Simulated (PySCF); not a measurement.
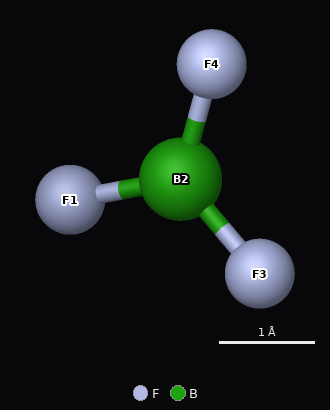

**Figure 1.** The structure as given in the input (ball-and-stick view, seen at an oblique angle; atoms are numbered from 1 in the order of the input).

Geometry relaxation, with input and output: BF₃

System: BF₃, SMILES FB(F)F.
Method: HF/3-21G, RHF (PySCF 2.14.0).

The geometry comes from this level: PBE0-D4/def2-TZVP symmetrised. Figures and captions count atoms from 1; the log counts them from 0 in places.

The program's output
```
#|     Arguments passed to driver run_optimizer():      |#
customengine              <pyscf.geomopt.geometric_solver.PySCFEngine object>
maxiter                   80
----------------------------------------------------------
Custom engine selected.
Bonds will be generated from interatomic distances less than 1.20 times sum of covalent radii
12 internal coordinates being used (instead of 12 Cartesians)
Internal coordinate system (atoms numbered from 1):
Distance 1-2
Distance 2-3
Distance 2-4
Angle 1-2-4
Angle 3-2-4
Out-of-Plane 2-1-3-4
Translation-X 1-4
Translation-Y 1-4
Translation-Z 1-4
Rotation-A 1-4
Rotation-B 1-4
Rotation-C 1-4
<class 'geometric.internal.Distance'> : 3
<class 'geometric.internal.Angle'> : 2
<class 'geometric.internal.OutOfPlane'> : 1
<class 'geometric.internal.TranslationX'> : 1
<class 'geometric.internal.TranslationY'> : 1
<class 'geometric.internal.TranslationZ'> : 1
<class 'geometric.internal.RotationA'> : 1
<class 'geometric.internal.RotationB'> : 1
<class 'geometric.internal.RotationC'> : 1
> ===== Optimization Info: ====
> Job type: Energy minimization
> Maximum number of optimization cycles: 80
> Initial / maximum trust radius (Angstrom): 0.100 / 0.300
> Convergence Criteria:
> Will converge when all 5 criteria are reached:
>  |Delta-E| < 1.00e-06
>  RMS-Grad  < 3.00e-04
>  Max-Grad  < 4.50e-04
>  RMS-Disp  < 1.20e-03
>  Max-Disp  < 1.80e-03
> === End Optimization Info ===

Geometry optimization cycle 1
Cartesian coordinates (Angstrom)
 Atom        New coordinates             dX        dY        dZ
   F   0.543868   0.210730   1.174269   -0.000000  0.000000  0.000000
   B   0.000011  -0.000010   0.000025    0.000000  0.000000  0.000000
   F  -0.265153  -1.223514  -0.389632    0.000000  0.000000  0.000000
   F  -0.278721   1.012790  -0.784651    0.000000  0.000000  0.000000

WARN: Mole.unit (angstrom) is changed to Bohr

converged SCF energy = -321.464763867414
--------------- RHF_Scanner gradients ---------------
         x                y                z
0 F    -0.0092934328    -0.0035981351    -0.0200658471
1 B     0.0000194152    -0.0000186014     0.0000458461
2 F     0.0045234620     0.0208845916     0.0066452615
3 F     0.0047505557    -0.0172678551     0.0133747395
----------------------------------------------
cycle 1: E = -321.464763867  dE = -321.465  norm(grad) = 0.0387605
Step    0 : Gradient = 1.938e-02/2.240e-02 (rms/max) Energy = -321.4647638674
Hessian Eigenvalues: 4.50000e-02 5.00000e-02 5.00000e-02 ... 6.41836e-01 6.41901e-01 6.41967e-01

Geometry optimization cycle 2
Cartesian coordinates (Angstrom)
 Atom        New coordinates             dX        dY        dZ
   F   0.551519   0.213666   1.190792    0.007651  0.002936  0.016523
   B  -0.000001   0.000010  -0.000000   -0.000012  0.000020 -0.000025
   F  -0.268870  -1.240733  -0.395084   -0.003717 -0.017219 -0.005452
   F  -0.282643   1.027053  -0.795697   -0.003922  0.014263 -0.011046
converged SCF energy = -321.465840487294
--------------- RHF_Scanner gradients ---------------
         x                y                z
0 F     0.0005667236     0.0002128192     0.0012240913
1 B     0.0000017285     0.0000025788     0.0000053085
2 F    -0.0002748736    -0.0012807636    -0.0004025232
3 F    -0.0002935785     0.0010653655    -0.0008268765
----------------------------------------------
cycle 2: E = -321.465840487  dE = -0.00107662  norm(grad) = 0.0023765
Step    1 : Displace = 1.598e-02/1.846e-02 (rms/max) Trust = 1.000e-01 (=) Grad = 1.188e-03/1.380e-03 (rms/max) E (change) = -321.4658404873 (-1.077e-03) Quality = 0.920
Hessian Eigenvalues: 4.50000e-02 5.00000e-02 5.00000e-02 ... 6.41863e-01 6.41939e-01 6.81258e-01

Geometry optimization cycle 3
Cartesian coordinates (Angstrom)
 Atom        New coordinates             dX        dY        dZ
   F   0.551081   0.213548   1.189846   -0.000438 -0.000118 -0.000946
   B   0.000013  -0.000017   0.000012    0.000015 -0.000026  0.000013
   F  -0.268679  -1.239739  -0.394814    0.000191  0.000994  0.000270
   F  -0.282411   1.026203  -0.795034    0.000232 -0.000850  0.000663
converged SCF energy = -321.465844839552
--------------- RHF_Scanner gradients ---------------
         x                y                z
0 F     0.0000276264     0.0000204821     0.0000608659
1 B     0.0000056801    -0.0000059516     0.0000051553
2 F    -0.0000188940    -0.0000624763    -0.0000289822
3 F    -0.0000144125     0.0000479458    -0.0000370390
----------------------------------------------
cycle 3: E = -321.46584484  dE = -4.35226e-06  norm(grad) = 0.000118154
Step    2 : Displace = 9.241e-04/1.103e-03 (rms/max) Trust = 1.414e-01 (+) Grad = 5.908e-05/7.142e-05 (rms/max) E (change) = -321.4658448396 (-4.352e-06) Quality = 1.050
Hessian Eigenvalues: 4.50008e-02 5.00000e-02 5.00000e-02 ... 6.41302e-01 6.41938e-01 6.48381e-01

Geometry optimization cycle 4
Cartesian coordinates (Angstrom)
 Atom        New coordinates             dX        dY        dZ
   F   0.551061   0.213449   1.189777   -0.000020 -0.000099 -0.000070
   B  -0.000045   0.000030  -0.000001   -0.000058  0.000047 -0.000014
   F  -0.268615  -1.239690  -0.394721    0.000064  0.000049  0.000093
   F  -0.282397   1.026206  -0.795043    0.000014  0.000003 -0.000010
converged SCF energy = -321.4658448471
--------------- RHF_Scanner gradients ---------------
         x                y                z
0 F     0.0000026215    -0.0000188435    -0.0000056194
1 B    -0.0000189290     0.0000119059    -0.0000004495
2 F     0.0000130824    -0.0000004376     0.0000146251
3 F     0.0000032250     0.0000073752    -0.0000085562
----------------------------------------------
cycle 4: E = -321.465844847  dE = -7.54818e-09  norm(grad) = 3.76434e-05
```

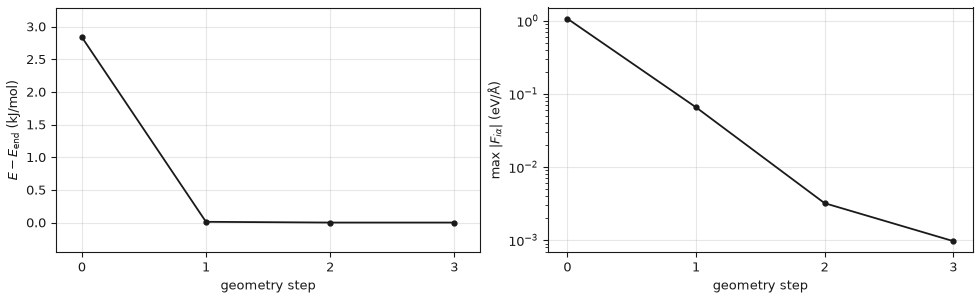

**Figure 2.** Progress of the relaxation, step by step (steps are counted from 0).

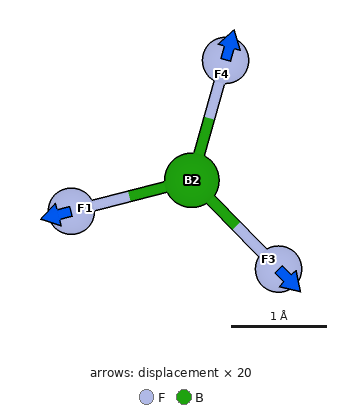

**Figure 3.** The starting structure with the displacements as blue arrows, magnified 20 times (ball-and-stick view, seen at a tilt). The two geometries are laid on each other by the best rigid fit. The largest moves after the best rigid fit, 0.017 Å, are those of F1, F3 and F4. B stays in place. Among the contacts that change: B2–F3 1.311 → 1.328 Å. Over 3 geometry steps the energy falls by 2.84 kJ/mol. The largest force component goes from 1.1 to 0.00097 eV/Å. (Atoms are counted from 1 in the order of the input.)

```
Step    3 : Displace = 9.521e-05/1.230e-04 (rms/max) Trust = 2.000e-01 (+) Grad = 1.882e-05/2.237e-05 (rms/max) E (change) = -321.4658448471 (-7.548e-09) Quality = 0.565
Hessian Eigenvalues: 4.50008e-02 5.00000e-02 5.00000e-02 ... 6.41302e-01 6.41938e-01 6.48381e-01
Converged! =D

converged: True
F           0.55106134        0.21344947        1.18977655
B          -0.00004480        0.00003004       -0.00000147
F          -0.26861481       -1.23968991       -0.39472076
F          -0.28239673        1.02620640       -0.79504332
converged SCF energy = -321.4658448471
E(HF) = -321.465844847
Mode                                 0                   1                   2
Irrep
Freq [cm^-1]                      495.8258            495.8548            696.6276
Reduced mass [au]                  17.8086             17.8087             11.6076
Force const [Dyne/A]                2.5795              2.5798              3.3189
Char temp [K]                     713.3830            713.4246           1002.2921
Normal mode                   x     y     z       x     y     z       x     y     z
       0   F                -0.04  0.06 -0.10    0.02  0.13  0.03   -0.05  0.00  0.02
       1   B                -0.03 -0.06 -0.06    0.02 -0.07  0.05    0.25 -0.02 -0.11
       2   F                 0.01 -0.11  0.03   -0.06 -0.01 -0.12   -0.05  0.00  0.02
       3   F                 0.05  0.09  0.10    0.02 -0.08  0.06   -0.05  0.00  0.02
Mode                                 3                   4                   5
Irrep
Freq [cm^-1]                      950.8104           1667.4436           1667.4943
Reduced mass [au]                  18.9984             12.1016             12.1015
Force const [Dyne/A]               10.1194             19.8242             19.8253
Char temp [K]                    1368.0045           2399.0801           2399.1530
Normal mode                   x     y     z       x     y     z       x     y     z
       0   F                 0.05  0.02  0.12   -0.03 -0.02 -0.07    0.02  0.00  0.04
       1   B                -0.00 -0.00  0.00    0.09  0.17  0.18   -0.06  0.20 -0.16
       2   F                -0.03 -0.12 -0.04   -0.02 -0.07 -0.03   -0.01 -0.04 -0.01
       3   F                -0.03  0.10 -0.08   -0.00 -0.01 -0.00    0.02 -0.07  0.06
temperature 298.1500 [K]
pressure 101325.00 [Pa]
Rotational constants [GHz] 10.04932 10.04775 5.02427
Symmetry number 1
Zero-point energy (ZPE) 0.01361 [Eh]   35732.794 [J/mol]
                           tot       elec      trans        rot        vib
Entropy [J/mol/K]       269.018      0.000    161.334    100.266      7.417
Cv [J/mol/K]             41.139      0.000     12.472     12.472     16.196
Cp [J/mol/K]             49.454      0.000     20.786     12.472     16.196
Internal energy [J/mol]                      3718.434   3718.434  37354.815
Internal energy [Eh]   -321.44878  -321.46584
Enthalpy [J/mol]                             6197.391   3718.434  37354.815
Enthalpy [Eh]          -321.44784
Gibbs free energy [J/mol]                  -41904.471 -26175.944  35143.291
Gibbs free energy [Eh] -321.47839
```

Trajectory as extended XYZ (Å, eV, eV/Å), 4 frames, from step=0 to step=3
```
4
Properties=species:S:1:pos:R:3:forces:R:3 step=0 energy=-8747.50185
F     0.5439    0.2107    1.1743    0.4779   0.1850   1.0318
B     0.0000    0.0000    0.0000   -0.0010   0.0010  -0.0024
F    -0.2652   -1.2235   -0.3896   -0.2326  -1.0739  -0.3417
F    -0.2787    1.0128   -0.7847   -0.2443   0.8879  -0.6878
4
Properties=species:S:1:pos:R:3:forces:R:3 step=1 energy=-8747.53115
F     0.5515    0.2137    1.1908   -0.0291  -0.0109  -0.0629
B     0.0000    0.0000    0.0000   -0.0001  -0.0001  -0.0003
F    -0.2689   -1.2407   -0.3951    0.0141   0.0659   0.0207
F    -0.2826    1.0271   -0.7957    0.0151  -0.0548   0.0425
4
Properties=species:S:1:pos:R:3:forces:R:3 step=2 energy=-8747.53127
F     0.5511    0.2135    1.1898   -0.0014  -0.0011  -0.0031
B     0.0000    0.0000    0.0000   -0.0003   0.0003  -0.0003
F    -0.2687   -1.2397   -0.3948    0.0010   0.0032   0.0015
F    -0.2824    1.0262   -0.7950    0.0007  -0.0025   0.0019
4
Properties=species:S:1:pos:R:3:forces:R:3 step=3 energy=-8747.53127
F     0.5511    0.2134    1.1898   -0.0001   0.0010   0.0003
B     0.0000    0.0000    0.0000    0.0010  -0.0006   0.0000
F    -0.2686   -1.2397   -0.3947   -0.0007   0.0000  -0.0008
F    -0.2824    1.0262   -0.7950   -0.0002  -0.0004   0.0004
```

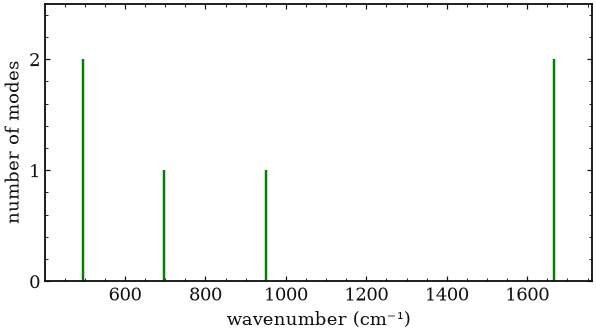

**Figure 4.** Harmonic vibrational wavenumbers from the force constants; neighbouring modes closer than 5 cm⁻¹ are counted in one stick. 6 modes from 496 to 1667 cm⁻¹, none imaginary.

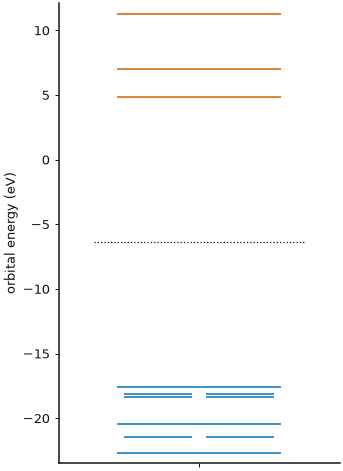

**Figure 5.** Orbital energies near the frontier; the dotted line parts filled from empty levels, and levels within 0.02 eV of each other stand side by side. Highest filled −17.61 eV, lowest empty 4.85 eV, 22.46 eV apart.

This output came from the following input.

Input (run.py)
```python
from pyscf import gto, scf, symm
from pyscf.hessian import thermo
from pyscf.geomopt.geometric_solver import kernel as optimise

mol = gto.M(
    atom='F 0.543868 0.210730 1.174269; B 0.000011 -0.000010 0.000025; F -0.265153 -1.223514 -0.389632; F -0.278721 1.012790 -0.784651',
    basis='3-21g',
    max_memory=1860,
    verbose=3,
    spin=0,
)

mf = scf.RHF(mol)
mf.conv_tol = 1e-10
converged, mol_eq = optimise(mf, maxsteps=80)
print('converged:', converged)
print(mol_eq.tostring())

mf.reset(mol_eq)
mol = mol_eq
mf.kernel()
energy = mf.e_tot
print('E(%s) = %.9f' % ('HF', energy))
hess = mf.Hessian().kernel()
modes = thermo.harmonic_analysis(mol, hess)
thermo.dump_normal_mode(mol, modes)
symm.geom.TOLERANCE = 1e-3  # for the symmetry number
th = thermo.thermo(mf, modes['freq_au'], 298.15, 101325)
thermo.dump_thermo(mol, th)
```

Run as:
```bash
OMP_NUM_THREADS=1 python run.py
```

Key numbers

```tsv
quantity	value
outcome	converged
total energy	−321.465845 hartree
basis functions	36
HOMO	−17.61 eV
LUMO	4.85 eV
zero-point energy	0.013610 hartree
dipole moment	0.00 D
wavenumbers, lowest and highest	496 and 1667 cm⁻¹
hardware	1 thread of Arm Neoverse V1, 24 GiB of memory available, shared host
wall time	2.9 s
peak memory	0.14 GiB
```

Notes

Further notes kept with the run: symmetry number missed.
